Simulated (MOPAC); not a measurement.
# A workflow on B2PH5 (SMILES BBP), part 2 of 2

MOPAC 23.2.5. Earlier steps stand in the parts before.

### Step 5. Base: a transition-state search at PM6-D3 (run 4)

Contents of run.mop:

```
PM6-D3 GNORM=0.1 CYCLES=150 TS SINGLET AUX(PRECISION=6) T=10M THREADS=1
B2H5P

B     -0.966738 +1     0.803392 +1    -0.484048 +1
B      0.464449 +1     0.489399 +1    -0.106877 +1
P      1.165520 +1    -1.427530 +1     0.138426 +1
H     -0.244727 +1     0.563833 +1    -1.513418 +1
H     -2.098005 +1     1.092995 +1    -0.568644 +1
H      1.273982 +1     1.363186 +1    -0.138190 +1
H      0.080433 +1    -2.026932 +1     0.896482 +1
H      2.130431 +1    -1.159621 +1     1.191758 +1
```

Run with:

```sh
mopac run.mop
```

run.out:

```text
MOPAC v23.2.5
PM6-D3 CALCULATION RESULTS
[...]
 *  GNORM      - EXIT WHEN GRADIENT NORM DROPS BELOW 0.100
[...]
           Empirical Formula: H5 B2 P  =     8 atoms
      MOLECULAR POINT GROUP   :   C1
[...]
 CYCLE:     1 TIME:   0.035 TIME LEFT: 10.00M  GRAD.:     2.613 HEAT:  72.24630
[...]
 CYCLE:     8 TIME:   0.000 TIME LEFT: 10.00M  GRAD.:     0.097 HEAT:  72.25074
[...]
     SCF FIELD WAS ACHIEVED
[...]
          FINAL HEAT OF FORMATION =         72.25074 KCAL/MOL =     302.29711 KJ/MOL
          COSMO AREA              =        106.50 SQUARE ANGSTROMS
          COSMO VOLUME            =         90.87 CUBIC ANGSTROMS
          GRADIENT NORM           =          0.09671          =       0.03419 PER ATOM
          IONIZATION POTENTIAL    =          9.006008 EV
          HOMO LUMO ENERGIES (EV) =         -9.006 -0.611
          NO. OF FILLED LEVELS    =          8
          MOLECULAR WEIGHT        =         57.6333         POINT GROUP:  C1
[...]
                             CARTESIAN COORDINATES
   1    B       -0.975226551     0.807533974    -0.492787541
   2    B        0.444552854     0.482122240    -0.094012685
   3    P        1.147548448    -1.438030207     0.133628741
   4    H       -0.174385700     0.593291790    -1.492091574
   5    H       -2.094405791     1.105285045    -0.662108617
   6    H        1.241608939     1.367385761    -0.053569703
   7    H        0.137305757    -1.994810722     1.017575901
   8    H        2.224575404    -1.169216164     1.071267444
           Empirical Formula: H5 B2 P  =     8 atoms
      MOLECULAR POINT GROUP   :   C1
[...]
              NET ATOMIC CHARGES AND DIPOLE CONTRIBUTIONS
  ATOM NO.   TYPE          CHARGE      No. of ELECS.   s-Pop       p-Pop       d-Pop
    1          B           0.120391        2.8796     1.18316     1.69645
    2          B          -0.452286        3.4523     1.18014     2.27215
    3          P           0.000026        5.0000     1.63344     3.35322     0.01331
    4          H           0.044594        0.9554     0.95541
    5          H           0.088506        0.9115     0.91149
    6          H           0.132081        0.8679     0.86792
    7          H           0.029596        0.9704     0.97040
    8          H           0.037093        0.9629     0.96291
 DIPOLE           X         Y         Z       TOTAL
 POINT-CHG.    -1.254     0.392    -0.380     1.367
 HYBRID        -0.161     0.714     0.383     0.826
 SUM           -1.415     1.106     0.002     1.796
[...]
 * JOB ENDED NORMALLY *
[...]
```

It took 0.08 s on 1 thread of Intel Xeon 6975P-C (Granite Rapids), shared host.

The path in brief:

| step | energy from the first frame kept (eV) | largest force (eV/Å) |
| --- | --- | --- |
| 0 | 0.0000 | 0.0650 |
| 1 | 0.0013 | 0.0647 |
| 2 | 0.0008 | 0.1118 |
| 3 | 0.0004 | 0.0090 |
| 4 | 0.0003 | 0.0060 |
| 5 | 0.0002 | 0.0209 |
| 6 | 0.0002 | 0.0057 |
| 7 | 0.0002 | 0.0024 |

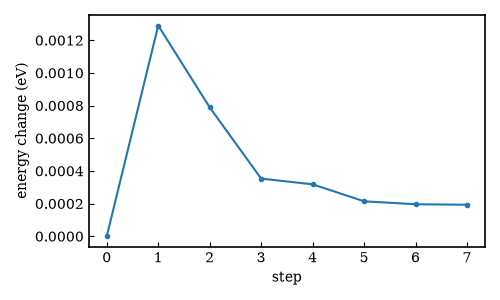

Energy along the run.

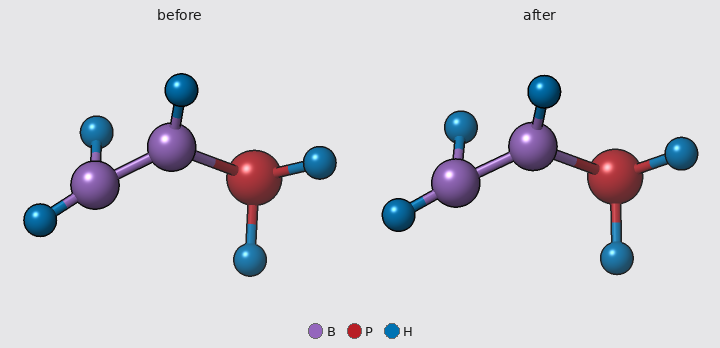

Before and after, at one scale.

After the run. Bond lengths: B1–B2 1.510 Å, B2–P3 2.057 Å, B1–H4 1.298 Å, B1–H5 1.170 Å, B2–H6 1.192 Å, P3–H7 1.453 Å, P3–H8 1.453 Å. Angles: B1–B2–P3 123.5°, B1–B2–H6 118.5°, P3–B2–H6 117.4°, B2–B1–H4 65.7°, B2–B1–H5 172.7°, B2–P3–H7 100.8°, B2–P3–H8 98.7°, H4–B1–H5 121.4°, H7–P3–H8 101.2°.

### Step 6. Base: vibrational wavenumbers at PM6-D3 (run 5)

Contents of mol.mop:

```
THERMO FORCE PM6-D3 THREADS=1 AUX(PRECISION=6)


B     -0.975227 1     0.807534 1    -0.492788 1
B      0.444553 1     0.482122 1    -0.094013 1
P      1.147548 1    -1.438030 1     0.133629 1
H     -0.174386 1     0.593292 1    -1.492092 1
H     -2.094406 1     1.105285 1    -0.662109 1
H      1.241609 1     1.367386 1    -0.053570 1
H      0.137306 1    -1.994811 1     1.017576 1
H      2.224575 1    -1.169216 1     1.071267 1
```

Run with:

```sh
mopac mol.mop
```

mol.out:

```text
MOPAC v23.2.5
PM6-D3 CALCULATION RESULTS
[...]
           Empirical Formula: H5 B2 P  =     8 atoms
      MOLECULAR POINT GROUP   :   C1
[...]
 DIPOLE           X         Y         Z       TOTAL
 POINT-CHG.    -1.363    -0.101     0.025     1.367
 HYBRID        -0.204    -0.679    -0.423     0.826
 SUM           -1.568    -0.780    -0.398     1.796
          GRADIENT NORM =   0.09218
[...]
         ENERGY IS NOT MEANINGFULL. ZERO POINT ENERGY PRINTED
[...]
 FREQUENCY          -440.58         B 1 -- H 5         +31.7% (-96.9%)      0.2%
[...]
 FREQUENCY           103.24         P 3 -- H 7         +38.2% (431.0%)      0.7%
[...]
 FREQUENCY          2752.03         P 3 -- H 7         +87.2% ( 93.7%)     99.6%
[...]
 FREQUENCY          2753.82         P 3 -- H 8         +87.6% ( 93.4%)     99.9%
[...]
 FREQUENCY          2871.28         B 2 -- H 6         +96.7% ( 99.8%)    100.0%
[...]
 FREQUENCY          2948.64         B 1 -- H 5         +94.2% ( 99.3%)    100.0%
[...]
   TEMP. (K)   PARTITION FUNCTION   H.O.F.    ENTHALPY  HEAT CAPACITY ENTROPY
                                   KCAL/MOL   CAL/MOLE    CAL/K/MOL  CAL/K/MOL
 298.00  VIB.     0.6443D+01                  1529.6879    11.5463     8.8355
         ROT.     0.3306D+05                   888.2803     2.9808    23.6600
         INT.     0.2130D+06                  2417.9682    14.5271    32.4955
         TRA.     0.4230D+27                  1480.4672     4.9680    38.0731
         TOT.                       72.251    3898.4354    19.4951    70.5687
 200.00  VIB.     0.2872D+01                   617.7340     7.0010     5.1851
         ROT.     0.1818D+05                   596.1613     2.9808    22.4714
[...]
           FORCE CONSTANT IN CARTESIAN COORDINATES (Millidynes/A)
    ATOM   CHEMICAL       X               Y               Z
   NUMBER   SYMBOL  FORCE CONSTANT  FORCE CONSTANT  FORCE CONSTANT
      1       B       10.469032        1.334142        1.836544
      2       B        7.070800        5.318725        0.932947
      3       P        4.908593        3.720346        4.041953
      4       H        0.347930        0.341330        3.343233
      5       H        4.600709        0.237577        0.299968
      6       H        1.318650        3.461942        0.335068
      7       H        1.070088        1.333858        2.591637
      8       H        3.149793        0.852225        0.988830
[...]
 * JOB ENDED NORMALLY *
[...]
```

Wall time 0.1 s (1 thread of Intel Xeon 6975P-C (Granite Rapids), shared host).

### Step 7. Base: a reaction path at PM6-D3 (path step 0.1 angstrom) (run 6)

Contents of input.mop:

```
PM6-D3 X-PRIORITY=0.1 IRC=1* CYCLES=60 THREADS=1 AUX(PRECISION=6)
PM6-D3 irc

B     -0.975227 +1     0.807534 +1    -0.492788 +1
B      0.444553 +1     0.482122 +1    -0.094013 +1
P      1.147548 +1    -1.438030 +1     0.133629 +1
H     -0.174386 +1     0.593292 +1    -1.492092 +1
H     -2.094406 +1     1.105285 +1    -0.662109 +1
H      1.241609 +1     1.367386 +1    -0.053570 +1
H      0.137306 +1    -1.994811 +1     1.017576 +1
H      2.224575 +1    -1.169216 +1     1.071267 +1
```

Run with:

```sh
mopac input.mop
```

input.out:

```text
MOPAC v23.2.5
PM6-D3 CALCULATION RESULTS
[...]
          CARTESIAN COORDINATES
    NO.       ATOM           X           Y           Z
     1         B         -0.9752      0.8075     -0.4928
     2         B          0.4446      0.4821     -0.0940
     3         P          1.1475     -1.4380      0.1336
     4         H         -0.1744      0.5933     -1.4921
     5         H         -2.0944      1.1053     -0.6621
     6         H          1.2416      1.3674     -0.0536
     7         H          0.1373     -1.9948      1.0176
     8         H          2.2246     -1.1692      1.0713
           Empirical Formula: H5 B2 P  =     8 atoms
      MOLECULAR POINT GROUP   :   C1
[...]
 DIPOLE           X         Y         Z       TOTAL
 POINT-CHG.    -1.363    -0.101     0.025     1.367
 HYBRID        -0.204    -0.679    -0.423     0.826
 SUM           -1.567    -0.780    -0.398     1.795
          GRADIENT NORM =   0.09541
[...]
     POINT   POTENTIAL  +  ENERGY LOST   =   TOTAL      ERROR    REF%   MOVEMENT
       1      72.25074      0.00000         72.25074   0.00000     1   %  0.0000
[...]
     POINT   POTENTIAL  +  ENERGY LOST   =   TOTAL      ERROR    REF%   MOVEMENT
       1      72.25074      0.00000         72.25074   0.00000     1   %  0.0000
[...]
 * JOB ENDED NORMALLY *
[...]
```

Wall time 2.6 s (1 thread of Intel Xeon 6975P-C (Granite Rapids), shared host).

The path in brief:

| step | energy from the first frame kept (eV) |
| --- | --- |
| 0 | 0.0000 |
| 4 | 0.0065 |
| 8 | 0.0150 |
| 12 | 0.0247 |
| 16 | 0.0338 |
| 20 | 0.0416 |
| 24 | 0.0486 |
| 28 | 0.0551 |
| 32 | 0.0606 |
| 36 | 0.0651 |
| 40 | 0.0687 |
| 44 | 0.0709 |
| 48 | 0.0743 |
| 52 | 0.0966 |
| 56 | 0.1281 |
| 60 | 0.1371 |
| 64 | 0.1045 |
| 68 | 0.0411 |
| 72 | -0.0265 |
| 76 | -0.0814 |
| 80 | -0.1172 |
| 84 | -0.1366 |
| 88 | -0.1478 |
| 92 | -0.1536 |
| 94 | -0.1545 |

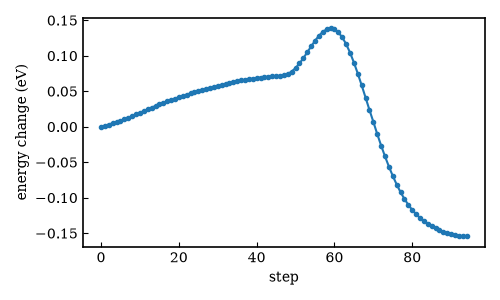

Energy along the run.

### Step 8. Results

The summary covers parts 1 to 2.

```
                                quantity                  value
            run 1, PM6-D3: dipole moment                 1.75 D
              run 1, PM6-D3: HOMO energy               -9.38 eV
              run 1, PM6-D3: LUMO energy               -0.55 eV
            run 1, PM6-D3: HOMO–LUMO gap                8.83 eV
        run 1, PM6-D3: heat of formation          65.5 kcal/mol
              base, run 2: dipole moment                 3.52 D
                base, run 2: HOMO energy               -8.84 eV
                base, run 2: LUMO energy               -0.60 eV
              base, run 2: HOMO–LUMO gap                8.24 eV
          base, run 2: heat of formation          70.7 kcal/mol
            run 3, PM6-D3: dipole moment                 1.78 D
              run 3, PM6-D3: HOMO energy               -9.01 eV
              run 3, PM6-D3: LUMO energy               -0.62 eV
            run 3, PM6-D3: HOMO–LUMO gap                8.39 eV
        run 3, PM6-D3: heat of formation          72.2 kcal/mol
 run 3, PM6-D3: largest force on an atom             0.019 eV/Å
              base, run 4: dipole moment                 1.80 D
                base, run 4: HOMO energy               -9.01 eV
                base, run 4: LUMO energy               -0.61 eV
              base, run 4: HOMO–LUMO gap                8.39 eV
          base, run 4: heat of formation          72.3 kcal/mol
          base, run 5: heat of formation          72.3 kcal/mol
 base, run 5: lowest harmonic wavenumber  441i cm⁻¹ (imaginary)
base, run 5: highest harmonic wavenumber              2949 cm⁻¹
          base, run 6: heat of formation          72.3 kcal/mol
```

What this shows: The optimisation (run 1, PM6-D3) took 36 steps and changed the energy by -0.486 eV. The optimisation (base, run 2) took 53 steps and changed the energy by -4.206 eV. 1 mode is imaginary (lowest 441i cm⁻¹): a first-order saddle point.
